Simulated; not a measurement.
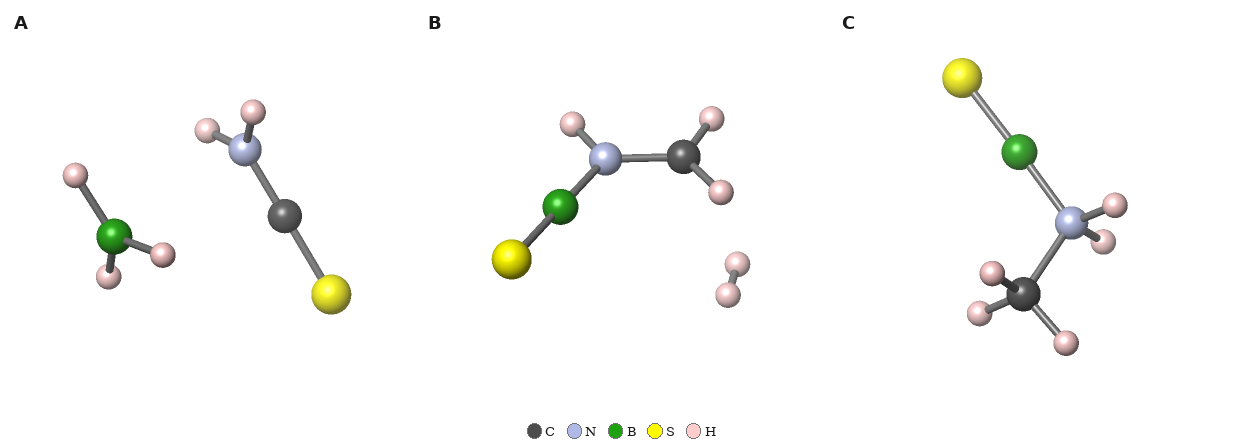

3 stationary structures of one formula. Charge +1, singlet. Geometries: PBE0-D4/def2-TZVP. Electronic energies: PBE0-D4/def2-TZVPP, without zero-point energy. No frequency run is at hand to confirm each as a minimum. Each is one conformer, not always the lowest.

Question: Which is lowest in energy, and by how much?

Answer: C is lowest; B lies 158.9 kJ/mol above it, A lies 333.6 kJ/mol above it.

Run times: 3 timed runs behind this (PBE0-D4/def2-TZVPP; inputs of 9 atoms) needed 2.8 to 3 s of wall time each, on 2 threads of Arm Neoverse V1. The hosts were shared with other jobs. The program was a development build.
